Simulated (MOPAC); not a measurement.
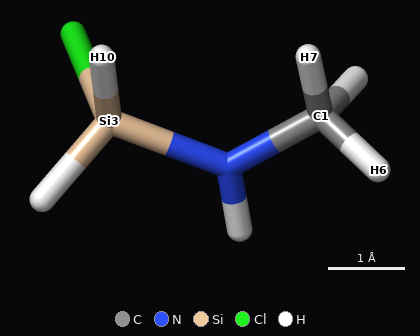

Figure 1. The structure as given in the input (stick view, seen at a tilt; atoms are numbered from 1 in the order of the input). Bond lengths as drawn: Cl–Si 2.13 Å, C–H 1.12 Å, C–N 1.44 Å, H–N 0.99 Å, H–Si 1.37 Å and N–Si 1.70 Å.

Run report: CH₆ClNSi (charge +1), single-point calculation

CH₆ClNSi, charge +1, multiplicity 2, computed with MNDO, unrestricted (MOPAC 23.2.5).

The geometry was optimised with MNDO.

**Input file (run.mop)**
```
MNDO DOUBLET CHARGE=1 DISP 1SCF AUX(PRECISION=9) THREADS=1


C     -0.237191 +1     1.313492 +1     0.529315 +1
N     -0.464008 +1     0.188079 +1    -0.338198 +1
Si     0.536417 +1    -1.171266 +1    -0.561056 +1
Cl     0.100131 +1    -2.586297 +1     0.965389 +1
H     -0.758757 +1     1.200276 +1     1.511209 +1
H     -0.601675 +1     2.261198 +1     0.065979 +1
H      0.851935 +1     1.433495 +1     0.736520 +1
H     -1.385174 +1     0.180794 +1    -0.713288 +1
H      0.225948 +1    -1.792394 +1    -1.747168 +1
H      1.865018 +1    -0.855035 +1    -0.415542 +1
```

Hardware: 1 thread of Arm Neoverse N1, 54 GiB of memory available, shared host.

Launched with:
```bash
mopac run.mop
```

**What the program printed**
```
MOPAC v23.2.5
MNDO CALCULATION RESULTS

 *  MNDO       - The MNDO Hamiltonian to be used
 *  DOUBLET    - SPIN STATE DEFINED AS A DOUBLET
 *
 *
 *
 *                 CHARGE ON SYSTEM = +1
 *
 *
 *
 *  1SCF       - DO 1 SCF AND THEN STOP
 *  THREADS=1  - MULTI-THREADING NOT USED
 *  AUX        - OUTPUT AUXILIARY INFORMATION
 *  DISP       - PRINT DISPERSION AND HYDROGEN BOND ENERGIES
MNDO DOUBLET CHARGE=1 DISP 1SCF AUX(PRECISION=9) THREADS=1

   ATOM   CHEMICAL          X               Y               Z
  NUMBER   SYMBOL      (ANGSTROMS)     (ANGSTROMS)     (ANGSTROMS)

     1       C         -0.23719100  *   1.31349200  *   0.52931500  *
     2       N         -0.46400800  *   0.18807900  *  -0.33819800  *
     3      Si          0.53641700  *  -1.17126600  *  -0.56105600  *
     4      Cl          0.10013100  *  -2.58629700  *   0.96538900  *
     5       H         -0.75875700  *   1.20027600  *   1.51120900  *
     6       H         -0.60167500  *   2.26119800  *   0.06597900  *
     7       H          0.85193500  *   1.43349500  *   0.73652000  *
     8       H         -1.38517400  *   0.18079400  *  -0.71328800  *
     9       H          0.22594800  *  -1.79239400  *  -1.74716800  *
    10       H          1.86501800  *  -0.85503500  *  -0.41554200  *

          CARTESIAN COORDINATES

    NO.       ATOM           X           Y           Z

     1         C         -0.2372      1.3135      0.5293
     2         N         -0.4640      0.1881     -0.3382
     3        Si          0.5364     -1.1713     -0.5611
     4        Cl          0.1001     -2.5863      0.9654
     5         H         -0.7588      1.2003      1.5112
     6         H         -0.6017      2.2612      0.0660
     7         H          0.8519      1.4335      0.7365
     8         H         -1.3852      0.1808     -0.7133
     9         H          0.2259     -1.7924     -1.7472
    10         H          1.8650     -0.8550     -0.4155

           Empirical Formula: C H6 N Si Cl  =    10 atoms

      MOLECULAR POINT GROUP   :   C1

 DOUBLET STATE CALCULATION

          UHF CALCULATION, NO. OF ALPHA ELECTRONS =   13
                           NO. OF BETA  ELECTRONS =   12

 -------------------------------------------------------------------------------
 MNDO DOUBLET CHARGE=1 DISP 1SCF AUX(PRECISION=9) THREADS=1

     1SCF WAS SPECIFIED, SO BFGS WAS NOT USED
     SCF FIELD WAS ACHIEVED

                              MNDO CALCULATION

          FINAL HEAT OF FORMATION =        150.90614 KCAL/MOL =     631.39130 KJ/MOL

          TOTAL ENERGY            =     -19733.87420 KCAL/MOL = ELECTRONIC ENERGY + CORE-CORE REPULSION
          ENERGY OF ATOMS         =      19884.78034 KCAL/MOL
                              SUM =        150.90614 KCAL/MOL
          DISPERSION ENERGY       =          0.00000 KCAL/MOL
                              SUM =        150.90614 KCAL/MOL = FINAL HEAT OF FORMATION

          TOTAL ENERGY            =       -855.74178 EV
          ELECTRONIC ENERGY       =      -2401.21569 EV
          CORE-CORE REPULSION     =       1545.47392 EV
          COSMO AREA              =        128.92 SQUARE ANGSTROMS
          COSMO VOLUME            =        119.24 CUBIC ANGSTROMS

          IONIZATION POTENTIAL    =         16.599627 EV
          ALPHA SOMO LUMO (EV)    =        -16.633 -5.421
          BETA  SOMO LUMO (EV)    =        -16.600 -8.790
          NO. OF ALPHA ELECTRONS  =         13
          NO. OF BETA  ELECTRONS  =         12
          MOLECULAR WEIGHT        =         95.6036         POINT GROUP:  C1

          MOLECULAR DIMENSIONS (Angstroms)

            Atom       Atom       Distance
            H     6   Cl     4     4.97993
            H     5    H     9     3.80454
            H     8    H    10     3.03989

          SCF CALCULATIONS        =          1

          WALL-CLOCK TIME         =      0.016 SECONDS
          COMPUTATION TIME        =      0.017 SECONDS

   ATOM   CHEMICAL          X               Y               Z
  NUMBER   SYMBOL      (ANGSTROMS)     (ANGSTROMS)     (ANGSTROMS)

     1       C         -0.23719100  *   1.31349200  *   0.52931500  *
     2       N         -0.46400800  *   0.18807900  *  -0.33819800  *
     3      Si          0.53641700  *  -1.17126600  *  -0.56105600  *
     4      Cl          0.10013100  *  -2.58629700  *   0.96538900  *
     5       H         -0.75875700  *   1.20027600  *   1.51120900  *
     6       H         -0.60167500  *   2.26119800  *   0.06597900  *
     7       H          0.85193500  *   1.43349500  *   0.73652000  *
     8       H         -1.38517400  *   0.18079400  *  -0.71328800  *
     9       H          0.22594800  *  -1.79239400  *  -1.74716800  *
    10       H          1.86501800  *  -0.85503500  *  -0.41554200  *

                             CARTESIAN COORDINATES

   1    C       -0.237191000     1.313492000     0.529315000
   2    N       -0.464008000     0.188079000    -0.338198000
   3   Si        0.536417000    -1.171266000    -0.561056000
   4   Cl        0.100131000    -2.586297000     0.965389000
   5    H       -0.758757000     1.200276000     1.511209000
   6    H       -0.601675000     2.261198000     0.065979000
   7    H        0.851935000     1.433495000     0.736520000
   8    H       -1.385174000     0.180794000    -0.713288000
   9    H        0.225948000    -1.792394000    -1.747168000
  10    H        1.865018000    -0.855035000    -0.415542000

           Empirical Formula: C H6 N Si Cl  =    10 atoms

      MOLECULAR POINT GROUP   :   C1

          ALPHA EIGENVALUES
 -45.13942 -33.97253 -29.40228 -26.51058 -24.64822 -22.74332 -22.17753 -19.72867
 -19.20149 -18.22074 -17.91910 -16.98051 -16.63319  -5.42116  -4.64907  -3.54314
  -3.08013  -2.86172  -2.28426  -2.20750  -1.76398  -0.77321

           BETA EIGENVALUES
 -43.65844 -33.23539 -29.22916 -26.22264 -24.21126 -21.84913 -20.68738 -19.62183
 -18.20652 -18.06258 -16.93097 -16.59963  -8.78971  -4.88519  -4.41102  -3.54360
  -2.99294  -2.69062  -2.08328  -1.98558  -1.50952  -0.71950

              NET ATOMIC CHARGES AND DIPOLE CONTRIBUTIONS

  ATOM NO.   TYPE          CHARGE      No. of ELECS.   s-Pop       p-Pop
    1          C           0.051484        3.9485     1.23766     2.71086
    2          N          -0.214864        5.2149     1.59403     3.62084
    3         Si           1.519211        2.4808     1.04208     1.43871
    4         Cl          -0.396097        7.3961     1.98945     5.40665
    5          H           0.132049        0.8680     0.86795
    6          H           0.104164        0.8958     0.89584
    7          H           0.079321        0.9207     0.92068
    8          H           0.220305        0.7797     0.77969
    9          H          -0.248291        1.2483     1.24829
   10          H          -0.247281        1.2473     1.24728
 DIPOLE           X         Y         Z       TOTAL
 POINT-CHG.    -0.740     7.499    -3.337     8.241
 HYBRID        -0.767     0.474    -0.029     0.902
 SUM           -1.507     7.973    -3.366     8.785

          ATOMIC ORBITAL ELECTRON POPULATIONS

     Atom    s        px        py        pz
    1  C   1.23766   0.99627   0.82753   0.88705
    2  N   1.59403   1.22542   1.25868   1.13673
    3 Si   1.04208   0.50311   0.41321   0.52239
    4 Cl   1.98945   1.96804   1.72269   1.71592
    5  H   0.86795
    6  H   0.89584
    7  H   0.92068
    8  H   0.77969
    9  H   1.24829
   10  H   1.24728

                    (SZ)    =    0.500000
                    (S**2)  =    0.759228

          ATOMIC ORBITAL SPIN POPULATIONS

    Atom   Total    s     px     py     pz
         Atomic
    1  C -0.0625 -0.007 -0.010 -0.029 -0.016
    2  N  0.9603  0.044  0.139  0.227  0.550
    3 Si -0.0610 -0.003 -0.014 -0.024 -0.020
    4 Cl  0.0564 -0.000 -0.000  0.031  0.025
    5  H  0.0861  0.086
    6  H  0.0417  0.042
    7  H  0.0081  0.008
    8  H -0.0335 -0.034
    9  H  0.0026  0.003
   10  H  0.0017  0.002

 *                    *
 * JOB ENDED NORMALLY *
 *                    *

 TOTAL JOB TIME:             0.03 SECONDS

 == MOPAC DONE ==
```

**Results in brief**

```tsv
quantity	value
outcome	converged
total energy	−31.447930 hartree
dispersion energy	0.000000 hartree
heat of formation	150.91 kcal/mol
basis functions	22
⟨S²⟩	0.759
peak memory	0.074 GiB
```

MOPAC's energies along a path are heats of formation.
